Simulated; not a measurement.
**Nudged elastic band, with input and output: C₂H₉AlSn**

- system: C₂H₉AlSn, SMILES [CH3][SnH]([CH3])[AlH2]
- method: RKS BHLYP-D4/def2-SVP

It belongs to a series of runs on one base structure; here: band between the two ends. Figures and captions count atoms from 1; the log counts them from 0 in places.

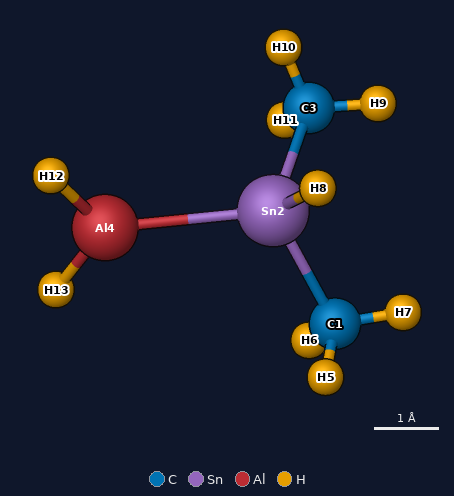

**Figure 1.** The input geometry (ball-and-stick view, seen at a tilt; atoms are numbered from 1 in the order of the input). Sticks mark near contacts.

## The input
```yaml
crystal:
  periodic: [false, false, false]
  atoms:
    - { symbol: C, position_ang: [-1.120325, 1.420241, -0.902696] }
    - { symbol: Sn, position_ang: [-0.211762, -0.456046, -0.316265] }
    - { symbol: C, position_ang: [1.929551, -0.194185, -0.54137] }
    - { symbol: Al, position_ang: [-0.861848, -1.184374, 2.164136] }
    - { symbol: H, position_ang: [-2.208996, 1.337131, -0.915601] }
    - { symbol: H, position_ang: [-0.83775, 2.207126, -0.200149] }
    - { symbol: H, position_ang: [-0.780001, 1.70213, -1.901633] }
    - { symbol: H, position_ang: [-0.691229, -1.6348, -1.474436] }
    - { symbol: H, position_ang: [2.152757, 0.109406, -1.566574] }
    - { symbol: H, position_ang: [2.460428, -1.124474, -0.329664] }
    - { symbol: H, position_ang: [2.290092, 0.580455, 0.138886] }
    - { symbol: H, position_ang: [-0.888393, -2.702127, 2.604] }
    - { symbol: H, position_ang: [-1.212123, -0.095282, 3.256066] }
basis:
  gaussian: { orbitals: def2-SVP }
hamiltonian:
  xc: { name: BHLYP }
  dispersion: d4
neb:
  order_check: false
  images: 7
  f_tol: 0.05
  max_iterations: 60
  initial_path: idpp
  final_atoms:
    - { symbol: C, position_ang: [-1.0740022, 1.44910534, -0.9291896] }
    - { symbol: Sn, position_ang: [-0.21777522, -0.43110029, -0.28063298] }
    - { symbol: C, position_ang: [1.92344616, -0.30258801, -0.57929447] }
    - { symbol: Al, position_ang: [-0.87738702, -1.07178403, 2.22061661] }
    - { symbol: H, position_ang: [-2.16209429, 1.42486288, -0.84330816] }
    - { symbol: H, position_ang: [-0.69358142, 2.26877285, -0.31567887] }
    - { symbol: H, position_ang: [-0.80738002, 1.63916409, -1.97114734] }
    - { symbol: H, position_ang: [-0.79686913, -1.63963774, -1.36343017] }
    - { symbol: H, position_ang: [2.34434491, 0.49290371, 0.03965075] }
    - { symbol: H, position_ang: [2.13914425, -0.08174972, -1.62697931] }
    - { symbol: H, position_ang: [2.40531557, -1.24517187, -0.312048] }
    - { symbol: H, position_ang: [0.0561754, -1.99374278, 3.1032818] }
    - { symbol: H, position_ang: [-2.21893598, -0.54383343, 2.87285974] }
```

Command:
```bash
dft run input.yaml --threads 2 --pin off --max-ram 3072MiB --backend cpu --events-out ev --progress --plain --runs-dir out
```

## The program's output
```
Engine: dft, aarch64-unknown-linux-gnu
Functional definition: BHLYP
  parameter a = 0.5
  exchange = (1 - a)*b88_x + a*exact_x
  correlation = lyp_c
1362 factors; integrals over basis functions are off by at most 4.2e-4 eV
mean field evaluation 1: about -14635.1585 eV, gradient 4.9e1 eV
mean field evaluation 2: about -14635.4639 eV, gradient 4.6e1 eV
mean field evaluation 4: about -14641.2928 eV, gradient 6.6e-1 eV
mean field evaluation 8: about -14641.3394 eV, gradient 8.1e-2 eV
mean field evaluation 16: about -14641.3394 eV, gradient 2.7e-5 eV
mean field -14641.33938381 eV, -538.0592980989 hartree, gradient 2.7e-5 eV, S^2 0.000000; 0 other end points of the search recorded, 0 dependent functions left out
the calculation of the forces begins
reference -14641.33959813 eV, -538.0593059749 hartree; 28, 28 occupied and 89, 89 virtual orbitals, 1362 factors
1362 factors; integrals over basis functions are off by at most 9.8e-4 eV
mean field evaluation 32: about -14641.3448 eV, gradient 3.4e-5 eV
mean field -14641.34483343 eV, -538.0594983685 hartree, gradient 3.4e-5 eV, S^2 0.000000; 0 other end points of the search recorded, 0 dependent functions left out
[... from here on the field's lines of each further geometry are left out, up to the last ...]
NEB iter   1: max|band force component| = 4.404e-1 eV/Å  barrier→ = 0.0588 eV  barrier← = 0.0637 eV  CI = image 4  Δτ_max = 0.1704 Å  (234 SCF iters)
NEB iter   2: max|band force component| = 4.737e-1 eV/Å  barrier→ = 0.0630 eV  barrier← = 0.0679 eV  CI = image 4  Δτ_max = 0.0839 Å  (210 SCF iters)
NEB iter   3: max|band force component| = 7.213e-2 eV/Å  barrier→ = 0.0279 eV  barrier← = 0.0328 eV  CI = image 4  Δτ_max = 0.0153 Å  (203 SCF iters)
the calculation of the forces begins
reference -14641.34131660 eV, -538.0593691274 hartree; 28, 28 occupied and 89, 89 virtual orbitals, 1362 factors
1362 factors; integrals over basis functions are off by at most 4.6e-4 eV
mean field -14641.31239101 eV, -538.0583061317 hartree, gradient 1.2e-5 eV, S^2 0.000000; 1 other end points of the search recorded, 0 dependent functions left out
the calculation of the forces begins
reference -14641.31260546 eV, -538.0583140124 hartree; 28, 28 occupied and 89, 89 virtual orbitals, 1362 factors
NEB iter   4: max|band force component| = 4.336e-2 eV/Å  barrier→ = 0.0275 eV  barrier← = 0.0324 eV  CI = image 4  Δτ_max = 0.0000 Å  (356 SCF iters)
```

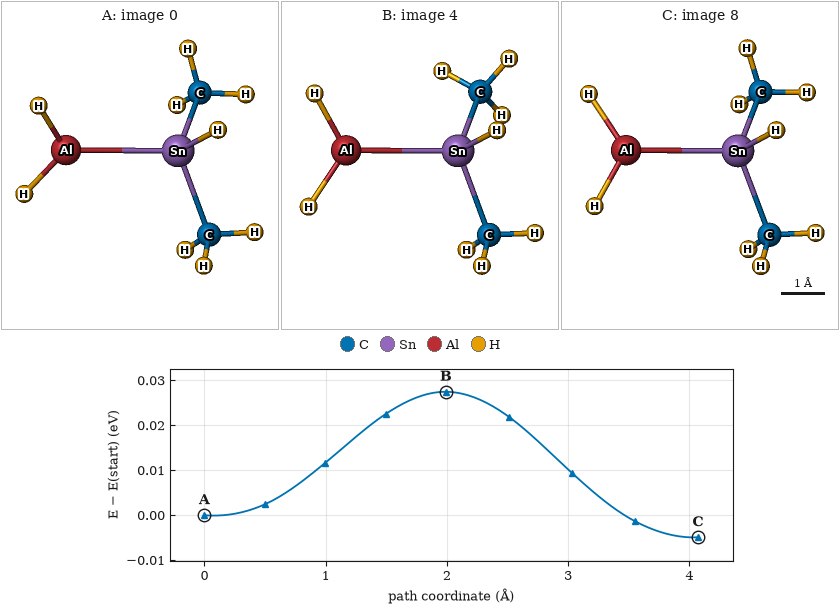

**Figure 2.** Images of the last band (counted from 0; ball-and-stick, seen at a tilt) above the energy along the path; the line is a cubic interpolation that uses the forces. The highest image is number 4, 0.027 eV above the start and 0.032 eV above the end (the climbing image); the end lies 0.005 eV below the start. The path is 4.07 Å long. The band converged in 4 iterations.

```
Total energy: -14641.66879327 eV, -538.0714036732 hartree
Atom 0 at    -1.016413     1.319992    -1.154915 Å, force    -0.011334    -0.002585    -0.003189 eV/Å
Atom 1 at    -0.239022    -0.471114    -0.220360 Å, force    -0.002583    -0.003490     0.007907 eV/Å
Atom 2 at     1.917365    -0.462852    -0.493475 Å, force     0.039450     0.029684    -0.012423 eV/Å
Atom 3 at    -0.937833    -0.675345     2.343413 Å, force    -0.000967     0.002417     0.009973 eV/Å
Atom 4 at    -2.107523     1.332416    -1.113045 Å, force     0.003812     0.000712     0.002890 eV/Å
Atom 5 at    -0.638797     2.205860    -0.639801 Å, force     0.004000     0.002970    -0.003473 eV/Å
Atom 6 at    -0.706338     1.361270    -2.201436 Å, force     0.007925     0.002163     0.002300 eV/Å
Atom 7 at    -0.848603    -1.804216    -1.123037 Å, force    -0.001690    -0.000831    -0.000507 eV/Å
Atom 8 at     2.213097     0.443025    -1.028260 Å, force    -0.019680    -0.007330     0.001334 eV/Å
Atom 9 at     2.221875    -1.329354    -1.083375 Å, force    -0.004536    -0.006454     0.012372 eV/Å
Atom 10 at     2.446066    -0.487540     0.461334 Å, force    -0.013185    -0.014965    -0.007297 eV/Å
Atom 11 at    -0.486683    -1.915025     3.215673 Å, force    -0.000084     0.006825    -0.006522 eV/Å
Atom 12 at    -1.796791     0.448084     3.051983 Å, force    -0.001128    -0.009117    -0.003366 eV/Å
Dipole moment:     0.061729     0.094061    -0.004489 e Å
this run last wrote the band of iteration 4 to [file]
```

## The last band as extended XYZ (Å, eV, eV/Å)
```
13
Properties=species:S:1:pos:R:3:forces:R:3 image=0 energy=-14641.69605
C    -1.1203    1.4202   -0.9027   -0.0052  -0.0027   0.0039
Sn   -0.2118   -0.4560   -0.3163   -0.0012   0.0048  -0.0132
C     1.9296   -0.1942   -0.5414    0.0063  -0.0116   0.0002
Al   -0.8618   -1.1844    2.1641    0.0013   0.0054  -0.0002
H    -2.2090    1.3371   -0.9156    0.0010   0.0059   0.0033
H    -0.8377    2.2071   -0.2001   -0.0049   0.0025   0.0004
H    -0.7800    1.7021   -1.9016    0.0033  -0.0055   0.0013
H    -0.6912   -1.6348   -1.4744    0.0034  -0.0005   0.0004
H     2.1528    0.1094   -1.5666   -0.0047   0.0015   0.0010
H     2.4604   -1.1245   -0.3297    0.0018   0.0029   0.0024
H     2.2901    0.5805    0.1389   -0.0013  -0.0015   0.0005
H    -0.8884   -2.7021    2.6040    0.0016   0.0013   0.0002
H    -1.2121   -0.0953    3.2561   -0.0015  -0.0025  -0.0002
13
Properties=species:S:1:pos:R:3:forces:R:3 image=1 energy=-14641.69362
C    -1.0761    1.4274   -0.9531   -0.0003  -0.0012  -0.0046
Sn   -0.2252   -0.4531   -0.2999    0.0030  -0.0008  -0.0011
C     1.9255   -0.2852   -0.5319    0.0081  -0.0026  -0.0132
Al   -0.9003   -1.0715    2.2030   -0.0012  -0.0011   0.0093
H    -2.1671    1.3830   -0.9445    0.0010   0.0016   0.0046
H    -0.7544    2.2350   -0.2922   -0.0015   0.0023   0.0018
H    -0.7440    1.6509   -1.9695    0.0029   0.0015   0.0021
H    -0.7449   -1.6563   -1.4149   -0.0005   0.0016  -0.0017
H     2.1515    0.1744   -1.4968   -0.0051  -0.0044   0.0002
H     2.3923   -1.2717   -0.4982   -0.0021   0.0015   0.0171
H     2.3545    0.3348    0.2581   -0.0045   0.0040  -0.0065
H    -0.7537   -2.5426    2.7626    0.0009   0.0023  -0.0041
H    -1.4376    0.0399    3.1920   -0.0008  -0.0048  -0.0038
13
Properties=species:S:1:pos:R:3:forces:R:3 image=2 energy=-14641.68439
C    -1.0466    1.4087   -1.0142   -0.0042  -0.0016  -0.0074
Sn   -0.2316   -0.4559   -0.2760    0.0016  -0.0027   0.0011
C     1.9234   -0.3559   -0.5210    0.0286   0.0092  -0.0159
Al   -0.9253   -0.9485    2.2496    0.0008  -0.0011   0.0107
H    -2.1382    1.3884   -0.9923    0.0025   0.0025   0.0073
H    -0.7007    2.2416   -0.3985   -0.0008   0.0039   0.0014
H    -0.7217    1.5730   -2.0441    0.0066   0.0026   0.0041
H    -0.7853   -1.6951   -1.3341   -0.0017   0.0016  -0.0029
H     2.1627    0.2718   -1.3826   -0.0137  -0.0073  -0.0029
H     2.3298   -1.3541   -0.6955   -0.0045  -0.0049   0.0280
H     2.4054    0.0697    0.3618   -0.0131   0.0029  -0.0131
H    -0.6493   -2.3512    2.9247   -0.0008   0.0028  -0.0056
H    -1.6022    0.1727    3.1368   -0.0013  -0.0078  -0.0048
13
Properties=species:S:1:pos:R:3:forces:R:3 image=3 energy=-14641.67353
C    -1.0276    1.3718   -1.0821   -0.0090  -0.0021  -0.0065
Sn   -0.2354   -0.4623   -0.2490    0.0000  -0.0040   0.0049
C     1.9216   -0.4143   -0.5079    0.0347   0.0175  -0.0332
Al   -0.9379   -0.8158    2.2974    0.0020  -0.0002   0.0102
H    -2.1191    1.3689   -1.0499    0.0036   0.0026   0.0065
H    -0.6646    2.2312   -0.5145    0.0014   0.0044  -0.0010
H    -0.7098    1.4760   -2.1220    0.0088   0.0027   0.0043
H    -0.8191   -1.7459   -1.2361   -0.0025   0.0006  -0.0027
H     2.1847    0.3671   -1.2251   -0.0196  -0.0088   0.0011
H     2.2729   -1.3724   -0.8958   -0.0061  -0.0072   0.0284
H     2.4367   -0.2076    0.4320   -0.0098  -0.0004  -0.0019
H    -0.5610   -2.1386    3.0775   -0.0016   0.0045  -0.0056
H    -1.7209    0.3070    3.0902   -0.0017  -0.0095  -0.0046
13
Properties=species:S:1:pos:R:3:forces:R:3 image=4 energy=-14641.66858
C    -1.0164    1.3200   -1.1549   -0.0113  -0.0026  -0.0032
Sn   -0.2390   -0.4711   -0.2204   -0.0026  -0.0035   0.0079
C     1.9174   -0.4629   -0.4935    0.0394   0.0297  -0.0124
Al   -0.9378   -0.6753    2.3434   -0.0010   0.0024   0.0100
H    -2.1075    1.3324   -1.1130    0.0038   0.0007   0.0029
H    -0.6388    2.2059   -0.6398    0.0040   0.0030  -0.0035
H    -0.7063    1.3613   -2.2014    0.0079   0.0022   0.0023
H    -0.8486   -1.8042   -1.1230   -0.0017  -0.0008  -0.0005
H     2.2131    0.4430   -1.0283   -0.0197  -0.0073   0.0013
H     2.2219   -1.3294   -1.0834   -0.0045  -0.0065   0.0124
H     2.4461   -0.4875    0.4613   -0.0132  -0.0150  -0.0073
H    -0.4867   -1.9150    3.2157   -0.0001   0.0068  -0.0065
H    -1.7968    0.4481    3.0520   -0.0011  -0.0091  -0.0034
13
Properties=species:S:1:pos:R:3:forces:R:3 image=5 energy=-14641.67416
C    -1.0046    1.2642   -1.2261   -0.0076  -0.0009  -0.0008
Sn   -0.2437   -0.4780   -0.1908   -0.0056  -0.0021   0.0073
C     1.9090   -0.5151   -0.4777    0.0433   0.0248  -0.0002
Al   -0.9332   -0.5255    2.3829    0.0003   0.0038   0.0083
H    -2.0950    1.2930   -1.1769    0.0025  -0.0005  -0.0016
H    -0.6125    2.1730   -0.7643    0.0043   0.0010  -0.0050
H    -0.7012    1.2431   -2.2751    0.0047  -0.0009  -0.0001
H    -0.8797   -1.8573   -1.0020   -0.0014  -0.0021   0.0019
H     2.2521    0.4719   -0.7975   -0.0175  -0.0049   0.0064
H     2.1703   -1.2414   -1.2496   -0.0077   0.0045  -0.0017
H     2.4324   -0.7815    0.4425   -0.0151  -0.0223  -0.0084
H    -0.4042   -1.6668    3.3416    0.0000   0.0077  -0.0045
H    -1.8695    0.5855    3.0077   -0.0004  -0.0081  -0.0015
13
Properties=species:S:1:pos:R:3:forces:R:3 image=6 energy=-14641.68664
C    -0.9845    1.2144   -1.2927   -0.0025  -0.0014  -0.0016
Sn   -0.2526   -0.4809   -0.1627   -0.0044   0.0010   0.0052
C     1.8945   -0.5766   -0.4575    0.0357   0.0022   0.0183
Al   -0.9289   -0.3748    2.4126   -0.0014   0.0039   0.0091
H    -2.0733    1.2716   -1.2351    0.0013  -0.0014  -0.0025
H    -0.5666    2.1393   -0.8892    0.0028   0.0002  -0.0042
H    -0.6921    1.1249   -2.3411    0.0016  -0.0020  -0.0013
H    -0.9202   -1.8934   -0.8875   -0.0006  -0.0024   0.0030
H     2.2984    0.4339   -0.5542   -0.0095   0.0007   0.0057
H     2.1219   -1.1324   -1.3694   -0.0067   0.0133  -0.0083
H     2.3880   -1.0688    0.3831   -0.0185  -0.0144  -0.0174
H    -0.3112   -1.3932    3.4531    0.0005   0.0063  -0.0046
H    -1.9530    0.7012    2.9553    0.0016  -0.0061  -0.0015
13
Properties=species:S:1:pos:R:3:forces:R:3 image=7 energy=-14641.69738
C    -0.9547    1.1731   -1.3530    0.0007  -0.0021  -0.0019
Sn   -0.2645   -0.4791   -0.1361    0.0007   0.0016   0.0024
C     1.8756   -0.6487   -0.4318    0.0107  -0.0028   0.0062
Al   -0.9290   -0.2266    2.4320   -0.0028   0.0032   0.0090
H    -2.0403    1.2693   -1.2884    0.0004  -0.0008  -0.0011
H    -0.5017    2.1057   -1.0095    0.0009   0.0006  -0.0022
H    -0.6772    1.0124   -2.3969    0.0000  -0.0013  -0.0011
H    -0.9710   -1.9098   -0.7851   -0.0006  -0.0017   0.0020
H     2.3463    0.3302   -0.3156   -0.0020  -0.0005   0.0038
H     2.0842   -1.0200   -1.4374   -0.0025   0.0114  -0.0020
H     2.3156   -1.3356    0.2939   -0.0082  -0.0065  -0.0086
H    -0.2078   -1.0876    3.5453    0.0000   0.0033  -0.0044
H    -2.0551    0.7817    2.8971    0.0028  -0.0043  -0.0020
13
Properties=species:S:1:pos:R:3:forces:R:3 image=8 energy=-14641.70096
C    -0.7942    1.4653   -1.1572    0.0006   0.0015   0.0025
Sn   -0.2977   -0.4204   -0.2157    0.0037  -0.0031   0.0011
C     1.8258   -0.7421   -0.4949    0.0009  -0.0003  -0.0010
Al   -1.0346   -0.5366    2.3427   -0.0131   0.0143   0.0114
H    -1.8664    1.6586   -1.0867    0.0002   0.0007  -0.0005
H    -0.2593    2.2832   -0.6695   -0.0010  -0.0011  -0.0004
H    -0.5097    1.4407   -2.2114   -0.0002  -0.0012   0.0008
H    -1.1065   -1.6501   -1.1112   -0.0006  -0.0009  -0.0015
H     2.3960    0.0456    0.0025   -0.0013  -0.0021  -0.0013
H     2.0660   -0.7282   -1.5603    0.0005  -0.0003   0.0018
H     2.1256   -1.7061   -0.0792   -0.0005   0.0029  -0.0010
H    -0.2795   -1.4712    3.3709   -0.0021   0.0017  -0.0061
H    -2.2451    0.3264    2.8846    0.0132  -0.0120  -0.0056
```

## Results in brief

| quantity | value |
| --- | --- |
| outcome | converged |
| highest image above the start | 0.028 eV |
| highest image above the end | 0.032 eV |
| hardware | 2 threads of Arm Neoverse V1, 24 GiB of memory available, shared host |
| wall time | 2.4 min (CPU time 4.7 min) |
| peak memory | 0.29 GiB |

Whether the highest image is a saddle point, and of what order, was not checked.
